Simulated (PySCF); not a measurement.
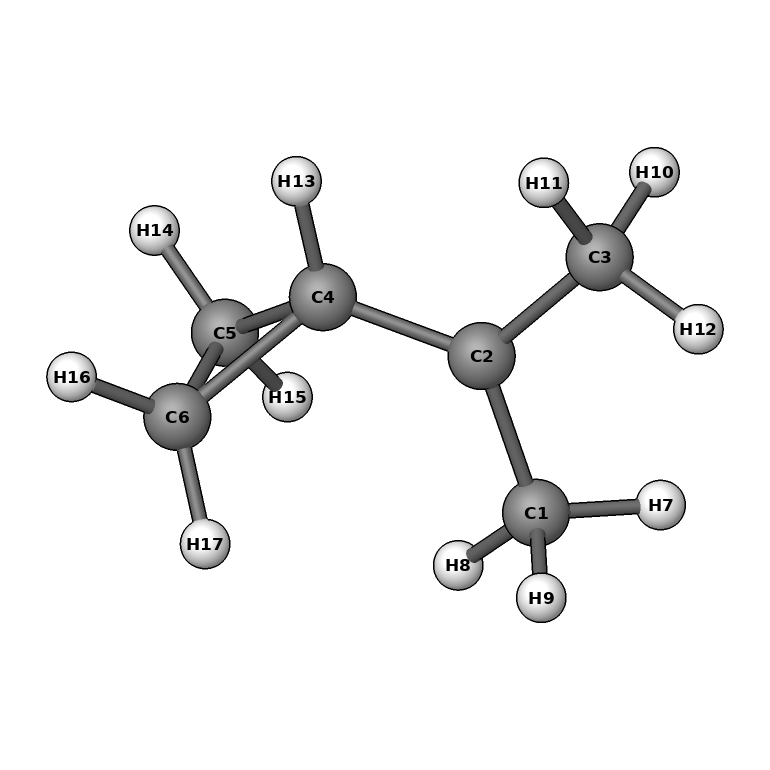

The questions are on isotropic NMR shieldings of the H atoms. Charge +1, singlet. Geometry: an end point of a reaction path computed with GFN2-xTB. Level of theory: GIAO PBE0/pcSseg-1 NMR shielding, non-relativistic, gas phase (PySCF 2.14.0).

Question: Which H atom is the most shielded (lowest chemical shift)?

Answer: H8 (28.92 ppm).

Question: Which H atom is the least shielded (highest chemical shift)?

Answer: H11 (27.71 ppm).

Question: How wide is the range of H shifts?

Answer: 1.21 ppm.

Give the isotropic NMR shieldings of the H atoms atom by atom.

| atom | σ (ppm) |
| --- | --- |
| H7 | 28.15 |
| H8 | 28.92 |
| H9 | 28.73 |
| H10 | 28.14 |
| H11 | 27.71 |
| H12 | 28.05 |
| H13 | 27.92 |
| H14 | 27.99 |
| H15 | 28.34 |
| H16 | 27.86 |
| H17 | 28.42 |

Time and hardware: the PBE0/pcSseg-1 NMR shielding run behind this (17 atoms in its input) took 26 s of wall time on one thread of Intel Xeon Platinum 8375C, with a peak memory of 0.73 GiB. The host was shared with other jobs.
